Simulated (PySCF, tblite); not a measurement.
# C₃H₇NO: protonation, part 2 of 3

tblite 0.8.0 and PySCF 2.14.0. Atoms count from 0.

### Step 8. Infrared spectrum with GFN2-xTB

The job: settings as JSON, then the geometry in Å.

```
{"job": {"kind": "ir", "xc": "GFN2-xTB", "basis": "xTB"}, "charge": 1, "multiplicity": 1}
C      1.920102     0.073889     0.231619
N      0.554693    -0.369247     0.063771
C     -0.498259     0.387018     0.129896
C     -1.856398    -0.168169    -0.055753
O     -0.323566     1.656465     0.366845
H      1.947510     1.145398     0.411497
H      2.371237    -0.448502     1.075121
H      2.492079    -0.160387    -0.666048
H      0.433020    -1.360029    -0.118279
H     -2.461113     0.015316     0.834475
H     -1.843720    -1.236542    -0.250124
H     -2.355606     0.330182    -0.888915
H     -1.141456     2.178110     0.406155
```

What it wrote:

```text
mode    cm-1     km/mol
  1      83.5      0.73
  2      93.0      3.53
  3     213.9      2.77
  4     269.6      1.35
  5     408.5      3.59
  6     536.1     88.30
  7     562.3     40.43
  8     582.2      5.50
  9     709.7    133.65
 10     889.3      0.48
 11     998.1     45.45
 12    1000.0      0.61
 13    1049.4    187.42
 14    1087.0      2.07
 15    1121.8     11.37
 16    1143.3     53.78
 17    1265.0     43.88
 18    1371.5     78.01
 19    1390.8    100.67
 20    1416.8    100.24
 21    1419.9     30.02
 22    1427.2     27.71
 23    1440.1     20.50
 24    1447.2    123.27
 25    1657.7    292.62
 26    2998.0      5.64
 27    3015.3      7.26
 28    3018.7      0.52
 29    3029.4      0.84
 30    3072.6      0.15
 31    3073.8      1.01
 32    3371.9     87.09
 33    3421.9    155.03
ZPE 290.604  H(298)-E 310.417  G(298)-E 213.056 kJ/mol  S 326.55 J/(mol K)
```

The strongest bands and the atoms that carry them (share of the mass-weighted mode):

```tsv
cm⁻¹	km/mol	atoms
536	88.3	C2 35 %, H12 27 %, O4 16 %
710	133.7	H8 84 %
1049	187.4	H12 28 %, C0 14 %
1391	100.7	H5 25 %, H7 21 %, H6 20 %, C0 11 %
1417	100.2	C2 25 %, H7 20 %, H6 19 %
1447	123.3	C2 22 %, H11 14 %, H9 13 %, H10 12 %
1658	292.6	C2 55 %, N1 37 %
3422	155.0	H12 94 %
```

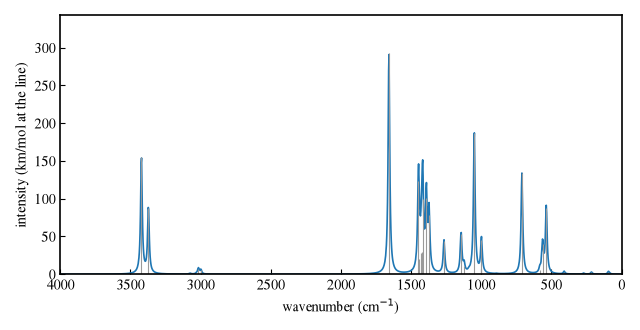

The infrared spectrum from these modes, unscaled. Lines are broadened to a width of 14 cm⁻¹ (Lorentzian).

### Step 9. Optimising the geometry at PBE0-D3(BJ)/def2-SVP

This step treats C3H8NO+, `C/[NH+]=C(/C)O`.

The job, as its differences from that of step 8:

```diff
@@ -1,2 +1,2 @@
-{"job": {"kind": "ir", "xc": "GFN2-xTB", "basis": "xTB"}, "charge": 1, "multiplicity": 1}
+{"job": {"xc": "PBE0", "basis": "def2-SVP", "d3": "d3bj", "grid": 1, "kind": "geom"}, "charge": 1, "multiplicity": 1}
 C      1.920102     0.073889     0.231619
```

What it wrote:

```text
step   0  E = -248.42094709  max force = 0.007816
step   1  E = -248.42163050  max force = 0.003602
step   2  E = -248.42166384  max force = 0.002616
step   3  E = -248.42168409  max force = 0.001863
step   4  E = -248.42171445  max force = 0.000855
step   5  E = -248.42171933  max force = 0.001131
step   6  E = -248.42173867  max force = 0.000398
step   7  E = -248.42175908  max force = 0.000418
step   8  E = -248.42180586  max force = 0.001056
step   9  E = -248.42182984  max force = 0.000731
step  10  E = -248.42183782  max force = 0.000173
optimisation converged
```

It took 67 s on 1 thread of Arm Neoverse N1, shared host; peak memory 0.46 GiB.

Relaxation path:

```tsv
step	energy from step 0 (eV)	largest force component (eV/Å)
0	0.0000	0.4019
1	-0.0186	0.1852
2	-0.0195	0.1345
3	-0.0201	0.0958
4	-0.0209	0.0440
5	-0.0210	0.0582
6	-0.0215	0.0205
7	-0.0221	0.0215
8	-0.0234	0.0543
9	-0.0240	0.0376
10	-0.0242	0.0089
```

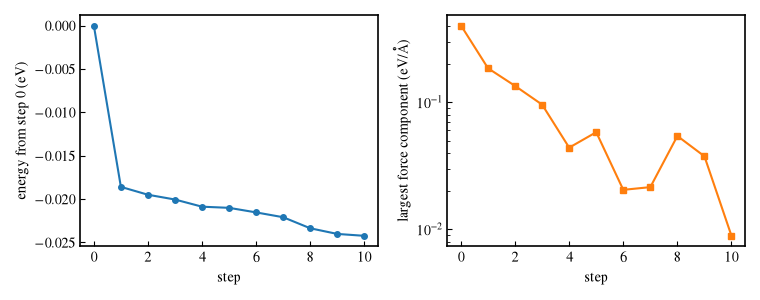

Energy and largest force along the relaxation.

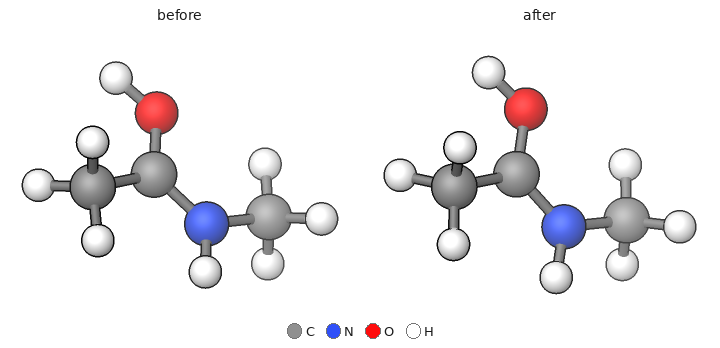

Before and after, at one scale.

Close pairs (by a distance rule), those that changed most:

```tsv
bond	before (Å)	after (Å)	change (Å)
C0–N1	1.445	1.456	+0.011
C3–H10	1.086	1.096	+0.010
C3–H11	1.092	1.102	+0.010
C3–H9	1.092	1.102	+0.010
C0–H6	1.090	1.099	+0.009
C0–H7	1.090	1.098	+0.009
C0–H5	1.087	1.095	+0.008
C2–O4	1.303	1.299	-0.004
```

The next job starts from the end point, and lists it.

```tsv
at the end point	value
point group (found at 0.08 Å tolerance)	C1
rotational constants (GHz, main isotopes)	9.620, 3.811, 2.828
```

### Step 10. Harmonic vibrations (C₃H₈NO+, C/[NH+]=C(/C)O): PBE0-D3(BJ)/def2-SVP

The job: settings as JSON, then the geometry in Å.

```
{"job": {"xc": "PBE0", "basis": "def2-SVP", "d3": "d3bj", "grid": 2, "kind": "hessian"}, "charge": 1, "multiplicity": 1}
C      1.941021     0.103767     0.123602
N      0.563248    -0.335469    -0.045425
C     -0.504735     0.368141     0.186704
C     -1.867750    -0.175977    -0.018577
O     -0.328813     1.582778     0.612422
H      1.959815     1.165739     0.388273
H      2.417928    -0.483624     0.921040
H      2.486189    -0.052250    -0.817153
H      0.414674    -1.286211    -0.375151
H     -2.421421    -0.148975     0.933933
H     -1.851553    -1.208168    -0.388142
H     -2.409287     0.451813    -0.744588
H     -1.160956     2.057006     0.760614
```

What it wrote:

```text
coarse grid: 10368 points
cycle   1  E = -248.3189846906  dE =  8.930e-01  |g| = 5.756e-01  |ddm| = 3.473e+00
cycle   2  E = -248.2400547593  dE =  7.893e-02  |g| = 8.752e-01  |ddm| = 1.116e+00
cycle   3  E = -248.3841681352  dE = -1.441e-01  |g| = 1.054e-01  |ddm| = 6.859e-01
cycle   4  E = -248.3860378791  dE = -1.870e-03  |g| = 4.907e-02  |ddm| = 1.157e-01
cycle   5  E = -248.3865332526  dE = -4.954e-04  |g| = 1.286e-02  |ddm| = 4.315e-02
cycle   6  E = -248.3865672874  dE = -3.403e-05  |g| = 3.531e-03  |ddm| = 1.190e-02
cycle   7  E = -248.3865700807  dE = -2.793e-06  |g| = 3.950e-04  |ddm| = 3.061e-03
final grid: 98800 points
cycle   8  E = -248.4218546480  dE = -2.365e-05  |g| = 8.152e-03  |ddm| = 2.254e-02
cycle   9  E = -248.4218391456  dE =  1.550e-05  |g| = 1.202e-02  |ddm| = 1.538e-02
cycle  10  E = -248.4218691976  dE = -3.005e-05  |g| = 1.629e-03  |ddm| = 9.560e-03
cycle  11  E = -248.4218697836  dE = -5.859e-07  |g| = 1.707e-04  |ddm| = 1.319e-03
cycle  12  E = -248.4218697868  dE = -3.260e-09  |g| = 1.123e-04  |ddm| = 1.919e-04
cycle  13  E = -248.4218697894  dE = -2.582e-09  |g| = 1.604e-05  |ddm| = 8.796e-05
cycle  14  E = -248.4218697895  dE = -5.770e-11  |g| = 3.609e-06  |ddm| = 1.624e-05
converged SCF energy = -248.4218697895

mode    cm-1
  1      71.6
  2     119.6
  3     226.0
  4     295.6
  5     431.0
  6     525.7
  7     616.3
  8     623.9
  9     761.5
 10     897.3
 11    1011.8
 12    1050.0
 13    1075.4
 14    1135.3
 15    1164.7
 16    1225.1
 17    1362.0
 18    1395.7
 19    1432.6
 20    1435.4
 21    1451.1
 22    1462.8
 23    1475.1
 24    1599.3
 25    1797.0
 26    3067.0
 27    3090.1
 28    3159.1
 29    3192.1
 30    3207.0
 31    3237.6
 32    3617.4
 33    3823.6
ZPE 305.261  H(298)-E 324.536  G(298)-E 228.152 kJ/mol  S 323.27 J/(mol K)
```

Run time: 5.2 min. Hardware: 1 thread of Arm Neoverse N1, shared host; peak memory 1.6 GiB.

Zero-point energy 305.26 kJ/mol (xTB gave 290.60).

### Step 11. Single point (C₃H₈NO+, C/[NH+]=C(/C)O): wB97X-D3(BJ)/def2-TZVP

Geometry: PBE0-D3(BJ)/def2-SVP.

The job, as its differences from that of step 10:

```diff
@@ -1,2 +1,2 @@
-{"job": {"xc": "PBE0", "basis": "def2-SVP", "d3": "d3bj", "grid": 2, "kind": "hessian"}, "charge": 1, "multiplicity": 1}
+{"job": {"kind": "sp", "xc": "wB97X", "basis": "def2-TZVP", "d3": "d3bj", "grid": 2}, "charge": 1, "multiplicity": 1}
 C      1.941021     0.103767     0.123602
```

What it wrote:

```text
coarse grid: 10368 points
cycle   1  E = -248.9971529697  dE =  1.145e+00  |g| = 6.284e-01  |ddm| = 2.437e+00
cycle   2  E = -249.0156338782  dE = -1.848e-02  |g| = 6.350e-01  |ddm| = 6.809e-01
cycle   3  E = -249.0837213173  dE = -6.809e-02  |g| = 7.267e-02  |ddm| = 2.990e-01
cycle   4  E = -249.0845749331  dE = -8.536e-04  |g| = 2.900e-02  |ddm| = 6.724e-02
cycle   5  E = -249.0847424581  dE = -1.675e-04  |g| = 7.794e-03  |ddm| = 2.826e-02
cycle   6  E = -249.0847544501  dE = -1.199e-05  |g| = 2.388e-03  |ddm| = 7.561e-03
cycle   7  E = -249.0847558224  dE = -1.372e-06  |g| = 7.655e-04  |ddm| = 2.674e-03
final grid: 98800 points
cycle   8  E = -249.0717758198  dE = -4.854e-05  |g| = 3.537e-03  |ddm| = 3.293e-02
cycle   9  E = -249.0717766912  dE = -8.715e-07  |g| = 3.015e-03  |ddm| = 3.744e-03
cycle  10  E = -249.0717782010  dE = -1.510e-06  |g| = 5.257e-04  |ddm| = 1.531e-03
cycle  11  E = -249.0717782492  dE = -4.827e-08  |g| = 2.069e-04  |ddm| = 3.833e-04
cycle  12  E = -249.0717782588  dE = -9.562e-09  |g| = 3.310e-05  |ddm| = 1.470e-04
converged SCF energy = -249.0717782588
```

Run time: 17 s. Hardware: 1 thread of Arm Neoverse N1, shared host; peak memory 0.68 GiB.

### Step 12. Single point (C3H7NO): wB97X-D3(BJ)/def2-TZVP in diethylether

Geometry: PBE0-D3(BJ)/def2-SVP.

The job: settings as JSON, then the geometry in Å.

```
{"job": {"kind": "sp", "xc": "wB97X", "basis": "def2-TZVP", "d3": "d3bj", "grid": 2, "solvent": "diethylether"}, "charge": 0, "multiplicity": 1}
C      1.886811     0.089048     0.220681
N      0.534901    -0.378345     0.080493
C     -0.527520     0.473545     0.034015
C     -1.877657    -0.188482    -0.127925
O     -0.411312     1.680696     0.111938
H      1.844550     1.184713     0.279882
H      2.361456    -0.296895     1.137747
H      2.510729    -0.194572    -0.642888
H      0.362856    -1.370954     0.008567
H     -2.527454     0.139044     0.695781
H     -1.841772    -1.286889    -0.145975
H     -2.333837     0.172496    -1.060974
```

What it wrote:

```text
final grid: 93432 points
cycle   1  E = -248.7256056190  dE = -9.839e-04  |g| = 3.262e-02  |ddm| = 1.322e-01
cycle   2  E = -248.7255883361  dE =  1.728e-05  |g| = 3.870e-02  |ddm| = 5.507e-02
cycle   3  E = -248.7258378457  dE = -2.495e-04  |g| = 3.556e-03  |ddm| = 2.214e-02
cycle   4  E = -248.7258440363  dE = -6.191e-06  |g| = 1.298e-03  |ddm| = 9.478e-03
cycle   5  E = -248.7258449641  dE = -9.279e-07  |g| = 4.683e-04  |ddm| = 4.124e-03
cycle   6  E = -248.7258450595  dE = -9.541e-08  |g| = 1.293e-04  |ddm| = 9.544e-04
cycle   7  E = -248.7258450712  dE = -1.168e-08  |g| = 6.285e-05  |ddm| = 4.119e-04
cycle   8  E = -248.7258450724  dE = -1.224e-09  |g| = 1.178e-05  |ddm| = 1.007e-04
converged SCF energy = -248.7258450724
```

Run time: 16 s. Hardware: 1 thread of Arm Neoverse N1, shared host; peak memory 0.78 GiB.

### Step 13. Single point (C3H8NO+, C/[NH+]=C(/C)O): wB97X-D3(BJ)/def2-TZVP in diethylether

Geometry: PBE0-D3(BJ)/def2-SVP.

The job: settings as JSON, then the geometry in Å.

```
{"job": {"kind": "sp", "xc": "wB97X", "basis": "def2-TZVP", "d3": "d3bj", "grid": 2, "solvent": "diethylether"}, "charge": 1, "multiplicity": 1}
C      1.941021     0.103767     0.123602
N      0.563248    -0.335469    -0.045425
C     -0.504735     0.368141     0.186704
C     -1.867750    -0.175977    -0.018577
O     -0.328813     1.582778     0.612422
H      1.959815     1.165739     0.388273
H      2.417928    -0.483624     0.921040
H      2.486189    -0.052250    -0.817153
H      0.414674    -1.286211    -0.375151
H     -2.421421    -0.148975     0.933933
H     -1.851553    -1.208168    -0.388142
H     -2.409287     0.451813    -0.744588
H     -1.160956     2.057006     0.760614
```

What it wrote:

```text
final grid: 98800 points
cycle   1  E = -249.1467370530  dE = -5.030e-04  |g| = 1.358e-02  |ddm| = 1.139e-01
cycle   2  E = -249.1467638723  dE = -2.682e-05  |g| = 1.185e-02  |ddm| = 2.970e-02
cycle   3  E = -249.1467875336  dE = -2.366e-05  |g| = 2.126e-03  |ddm| = 6.269e-03
cycle   4  E = -249.1467887776  dE = -1.244e-06  |g| = 6.616e-04  |ddm| = 4.313e-03
cycle   5  E = -249.1467889221  dE = -1.445e-07  |g| = 2.457e-04  |ddm| = 1.550e-03
cycle   6  E = -249.1467889365  dE = -1.438e-08  |g| = 6.146e-05  |ddm| = 2.293e-04
cycle   7  E = -249.1467889374  dE = -9.436e-10  |g| = 1.906e-05  |ddm| = 7.475e-05
converged SCF energy = -249.1467889374
```

It took 17 s on 1 thread of Arm Neoverse N1, shared host; peak memory 0.79 GiB.

### Step 14. Optimising the geometry with GFN2-xTB

This step treats C₃H₈NO+, `C[NH2+]C(C)=O`.

The job: settings as JSON, then the geometry in Å.

```
{"job": {"kind": "relax", "xc": "GFN2-xTB", "basis": "xTB"}, "charge": 1, "multiplicity": 1}
C      1.903100     0.082900     0.215400
N      0.524200    -0.369700     0.057500
C     -0.510100     0.465900     0.037200
C     -1.880200    -0.173900    -0.148500
O     -0.414500     1.676900     0.123300
H      1.833600     1.183000     0.271100
H      2.361900    -0.291100     1.126700
H      2.522200    -0.185600    -0.637900
H      0.371900    -1.377800     0.007300
H     -2.536800     0.136400     0.701100
H     -1.848700    -1.290900    -0.152800
H     -2.342300     0.165800    -1.061100
H      0.626700    -0.322400    -0.936400
```

What it wrote:

```text
step      E/eV     max force
  0    -461.86070    8.247
  1    -462.54943    5.161
  2    -462.71780    5.068
  3    -462.94679    1.369
  4    -463.07193    1.182
  5    -463.16448    1.621
  6    -463.24609    0.934
  7    -463.29929    0.724
  8    -463.34689    0.637
  9    -463.37529    0.711
 10    -463.39945    0.408
 11    -463.41578    0.303
 12    -463.42488    0.266
 13    -463.42968    0.168
 14    -463.43289    0.154
 15    -463.43575    0.227
 16    -463.43858    0.242
 17    -463.44080    0.171
 18    -463.44241    0.126
 19    -463.44379    0.107
 20    -463.44516    0.118
 21    -463.44635    0.108
 22    -463.44723    0.071
 23    -463.44794    0.065
 24    -463.44865    0.072
 25    -463.44942    0.081
 26    -463.45021    0.075
 27    -463.45105    0.074
 28    -463.45204    0.088
 29    -463.45316    0.099
 30    -463.45417    0.098
 31    -463.45493    0.093
 32    -463.45563    0.085
 33    -463.45658    0.117
 34    -463.45803    0.192
 35    -463.45984    0.208
 36    -463.46151    0.134
 37    -463.46285    0.096
 38    -463.46430    0.106
 39    -463.46634    0.208
 40    -463.46896    0.237
 41    -463.47147    0.181
 42    -463.47238    0.284
 43    -463.47597    0.179
 44    -463.47819    0.142
 45    -463.48187    0.156
 46    -463.48330    0.108
 47    -463.48486    0.094
 48    -463.48593    0.111
 49    -463.48698    0.091
 50    -463.48764    0.092
 51    -463.48821    0.053
 52    -463.48866    0.118
 53    -463.48913    0.066
 54    -463.48947    0.035
 55    -463.48964    0.029
 56    -463.48970    0.024
 57    -463.48983    0.019
 58    -463.48991    0.022
 59    -463.48999    0.018
 60    -463.49003    0.017
 61    -463.49008    0.019
 62    -463.49014    0.018
 63    -463.49021    0.020
 64    -463.49028    0.022
 65    -463.49036    0.026
 66    -463.49046    0.037
 67    -463.49066    0.051
 68    -463.49106    0.078
 69    -463.49182    0.112
 70    -463.49296    0.157
 71    -463.49423    0.125
 72    -463.49519    0.092
 73    -463.49572    0.071
 74    -463.49616    0.071
 75    -463.49638    0.123
 76    -463.49676    0.066
 77    -463.49708    0.078
 78    -463.49739    0.055
 79    -463.49761    0.054
 80    -463.49789    0.048
 81    -463.49821    0.052
 82    -463.49855    0.041
 83    -463.49885    0.041
 84    -463.49905    0.048
 85    -463.49917    0.045
 86    -463.49926    0.104
 87    -463.49938    0.051
 88    -463.49947    0.018
 89    -463.49953    0.022
 90    -463.49956    0.020
 91    -463.49958    0.009
```

Along the way: (not every step is listed)

```tsv
step	energy from step 0 (eV)	largest force (eV/Å)
0	0.0000	8.2473
1	-0.6887	5.1608
2	-0.8571	5.0681
3	-1.0861	1.3689
4	-1.2112	1.1823
5	-1.3038	1.6215
6	-1.3854	0.9336
7	-1.4386	0.7241
8	-1.4862	0.6366
15	-1.5750	0.2274
22	-1.5865	0.0712
29	-1.5925	0.0995
36	-1.6008	0.1340
43	-1.6153	0.1792
50	-1.6269	0.0916
57	-1.6291	0.0195
64	-1.6296	0.0216
71	-1.6335	0.1246
78	-1.6367	0.0551
85	-1.6385	0.0449
86	-1.6386	0.1041
87	-1.6387	0.0512
88	-1.6388	0.0181
89	-1.6388	0.0217
90	-1.6389	0.0201
91	-1.6389	0.0091
```

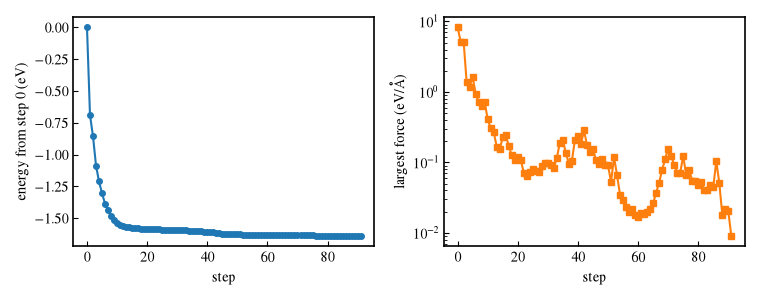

Energy and force, step by step.

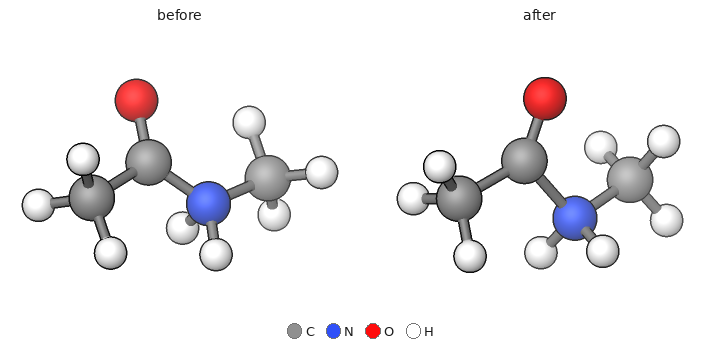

The geometry before (left) and after (right).

Distances of close pairs at the start and the end, largest changes first:

```tsv
bond	before (Å)	after (Å)	change (Å)
N1–C2	1.330	1.594	+0.264
C2–C3	1.523	1.468	-0.056
C2–O4	1.218	1.168	-0.050
C3–H10	1.117	1.087	-0.030
C3–H9	1.118	1.090	-0.028
N1–H12	1.000	1.027	+0.027
C0–N1	1.460	1.478	+0.018
C0–H5	1.104	1.088	-0.016
```

The next job starts from the end point, and lists it.

### Step 15. Harmonic vibrations with GFN2-xTB

The job: settings as JSON, then the geometry in Å.

```
{"job": {"kind": "ir", "xc": "GFN2-xTB", "basis": "xTB"}, "charge": 1, "multiplicity": 1}
C      1.899102     0.204109     0.043177
N      0.601970    -0.459253    -0.207135
C     -0.627133     0.371176     0.375061
C     -1.900420    -0.123004    -0.161697
O     -0.356027     1.237652     1.109912
H      1.935437     1.151743    -0.489871
H      2.007935     0.404043     1.107842
H      2.717976    -0.428953    -0.290040
H      0.594599    -1.379069     0.251052
H     -2.703278     0.141033     0.526469
H     -1.909276    -1.194413    -0.344806
H     -2.112204     0.387700    -1.104372
H      0.462161    -0.613104    -1.212715
```

What it wrote:

```text
mode    cm-1     km/mol
  1      34.8      1.11
  2      85.4      2.67
  3     175.5      1.52
  4     244.9      1.04
  5     381.5      3.80
  6     486.0      3.67
  7     578.6    107.84
  8     585.7     83.51
  9     743.8     25.74
 10     936.5     32.14
 11     996.0      2.73
 12    1020.7     29.04
 13    1030.9     21.95
 14    1061.2    152.46
 15    1086.8     97.10
 16    1208.0      1.97
 17    1221.1    132.91
 18    1360.3     99.49
 19    1393.6     23.80
 20    1401.6     55.66
 21    1416.0     54.00
 22    1431.9     27.81
 23    1437.2     35.05
 24    1450.1     16.20
 25    1936.4    391.45
 26    2987.2     13.30
 27    3039.3     15.68
 28    3051.9      0.25
 29    3061.5      1.62
 30    3064.9      0.36
 31    3070.0      0.21
 32    3225.7     60.76
 33    3236.8     48.88
ZPE 289.744  H(298)-E 310.192  G(298)-E 211.062 kJ/mol  S 332.48 J/(mol K)
```

Which atoms move in the most intense modes:

```tsv
cm⁻¹	km/mol	atoms
579	107.8	C2 37 %, O4 23 %, C3 19 %, H9 11 %
586	83.5	N1 50 %, C2 16 %, O4 14 %
1061	152.5	C2 27 %, H9 27 %, C3 21 %
1087	97.1	H7 20 %, N1 17 %, C0 13 %, H6 11 %
1221	132.9	H12 34 %, H8 25 %, N1 18 %
1360	99.5	H11 35 %, H10 28 %, H9 21 %, C3 15 %
1936	391.4	C2 61 %, O4 37 %
3226	60.8	H8 93 %
```

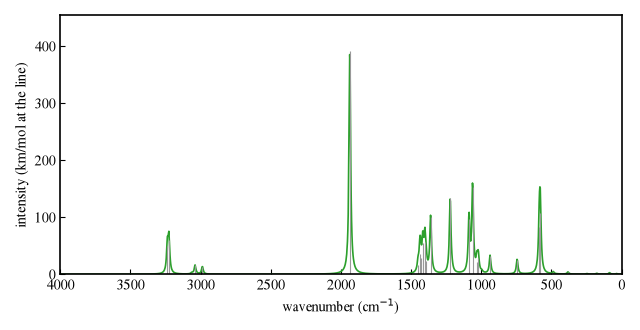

The infrared spectrum from these modes, unscaled. Lines are broadened to a width of 14 cm⁻¹ (Lorentzian).

### Step 16. Optimising the geometry at PBE0-D3(BJ)/def2-SVP

This step treats C3H8NO+, `C[NH2+]C(C)=O`.

The job, as its differences from that of step 15:

```diff
@@ -1,2 +1,2 @@
-{"job": {"kind": "ir", "xc": "GFN2-xTB", "basis": "xTB"}, "charge": 1, "multiplicity": 1}
+{"job": {"xc": "PBE0", "basis": "def2-SVP", "d3": "d3bj", "grid": 1, "kind": "geom"}, "charge": 1, "multiplicity": 1}
 C      1.899102     0.204109     0.043177
```

What it wrote:

```text
step   0  E = -248.39020364  max force = 0.009565
step   1  E = -248.39134810  max force = 0.002710
step   2  E = -248.39141104  max force = 0.000252
step   3  E = -248.39145351  max force = 0.000980
step   4  E = -248.39149070  max force = 0.001533
step   5  E = -248.39151207  max force = 0.001015
step   6  E = -248.39152397  max force = 0.000437
optimisation converged
```

It took 42 s on 1 thread of Arm Neoverse N1, shared host; peak memory 0.46 GiB.

The steps of the relaxation:

```tsv
step	energy from step 0 (eV)	largest force component (eV/Å)
0	0.0000	0.4919
1	-0.0311	0.1394
2	-0.0329	0.0130
3	-0.0340	0.0504
4	-0.0350	0.0788
5	-0.0356	0.0522
6	-0.0359	0.0225
```

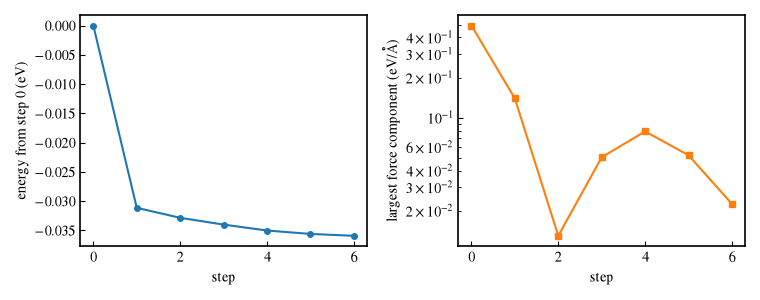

Energy and force, step by step.

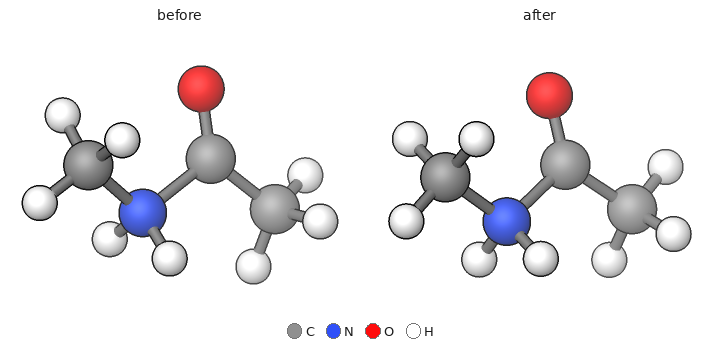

Before and after, at one scale.

Close pairs (by a distance rule), those that changed most:

```tsv
bond	before (Å)	after (Å)	change (Å)
N1–C2	1.594	1.572	-0.021
C3–H10	1.087	1.101	+0.014
C2–C3	1.468	1.482	+0.014
C3–H11	1.093	1.103	+0.010
C0–H7	1.087	1.097	+0.009
C0–H5	1.088	1.096	+0.008
C0–N1	1.478	1.485	+0.007
C3–H9	1.090	1.097	+0.007
```

The end geometry stands in the next job.

```tsv
at the end point	value
point group (found at 0.08 Å tolerance)	C1
rotational constants (GHz, main isotopes)	9.431, 3.691, 2.790
```

(Continued in part 3 of 3.)
